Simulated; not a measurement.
Run report: SnH₂Cl, single-point calculation

The run: single-point calculation of SnH₂Cl, multiplicity 2. Method and program: wB97M-V/def2-TZVP, UKS, core potentials def2-TZVP.

The geometry was optimised with PBE0/def2-SVP.

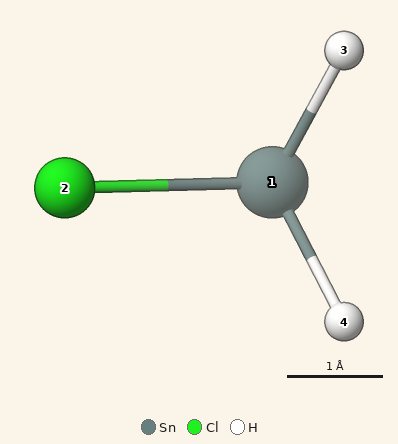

The structure (ball-and-stick view, seen on its broad side; atoms are numbered from 1 in the order of the input). Sticks mark near contacts.

**Input**
```yaml
crystal:
  periodic: [false, false, false]
  atoms:
    - {symbol: Sn, position_ang: [0.097730, -0.108275, 0.086712]}
    - {symbol: Cl, position_ang: [-0.240049, 1.311367, -1.780851]}
    - {symbol: H, position_ang: [0.650978, -1.609575, -0.577202]}
    - {symbol: H, position_ang: [1.336541, 0.659084, 1.023341]}
basis:
  gaussian: {orbitals: def2-TZVP}
magnetization: {spin_polarized: true, initial_magnetization: 1}
hamiltonian: {xc: {name: wB97M-V}}
```

Run on 1 thread of Arm Neoverse V2, 24 GiB of memory available, shared host.

Command:
```bash
dft run run.yaml --threads 1 --pin off --max-ram 3480MiB --events-out events.jsonl --progress --plain --runs-dir runs
```

**Output**
```
Functional definition: wB97M-V
  name "wB97M-V"
  parameter omega = 0.3/bohr
  parameter cx = 0.15
  parameter cx01 = 1.007
  parameter cx10 = 0.259
  parameter css00 = 0.443
  parameter css04 = -1.437
  parameter css10 = -4.535
  parameter css20 = -3.390
  parameter css43 = 4.278
  parameter cos00 = 1.000
  parameter cos10 = 1.358
  parameter cos20 = 2.924
  parameter cos21 = -8.812
  parameter cos60 = -1.390
  parameter cos61 = 9.142
  parameter b = 6.0
  parameter c = 0.01
  gx(w, u) = 1 - cx + cx01*u + cx10*w
  gss(w, u) = css00 + css04*u^4 + css10*w + css20*w^2 + css43*w^4*u^3
  gos(w, u) = cos00 + cos10*w + (cos20 + cos21*u)*w^2 + (cos60 + cos61*u)*w^6
  exchange = spin_sum(e_x_unif_sr(omega)*gx(b97_w, b97_u_x)) + cx*exact_x_sr(omega) + exact_x_lr(omega)
  correlation = spin_sum(e_c_pw_mod_same_spin*gss(b97_w, b97_u_same))
      + integral(e_c_pw_mod_opposite_spin*gos(b97_w_opposite, b97_u_opposite)) + vv10(b, c)
783 factors; their error is unknown
165 factors; integrals over basis functions are off by at most 4.8e-5 eV
mean field evaluation 1: about -18384.0777 eV, gradient 1.1e1 eV
mean field evaluation 2: about -18384.5153 eV, gradient 9.4e0 eV
mean field evaluation 4: about -18384.8845 eV, gradient 3.8e-1 eV
mean field evaluation 8: about -18384.9576 eV, gradient 1.1e-1 eV
mean field evaluation 16: about -18384.9578 eV, gradient 1.2e-4 eV
mean field -18384.95775146 eV, -675.6347355942 hartree, gradient 4.8e-5 eV, S^2 0.752427; 0 other end points of the search recorded, 0 dependent functions left out
reference -18384.95779953 eV, -675.6347373606 hartree; 21, 20 occupied and 78, 79 virtual orbitals, 783 factors
Total energy: -18384.95779953 eV, -675.6347373606 hartree
```

**Results in brief**

| quantity | value |
| --- | --- |
| outcome | converged |
| total energy | −675.634737 hartree |
| basis functions | 99 |
| ⟨S²⟩ | 0.752 |
| SCF solution under orbital rotations | stable |
| wall time | 14 s |
| peak memory | 0.34 GiB |
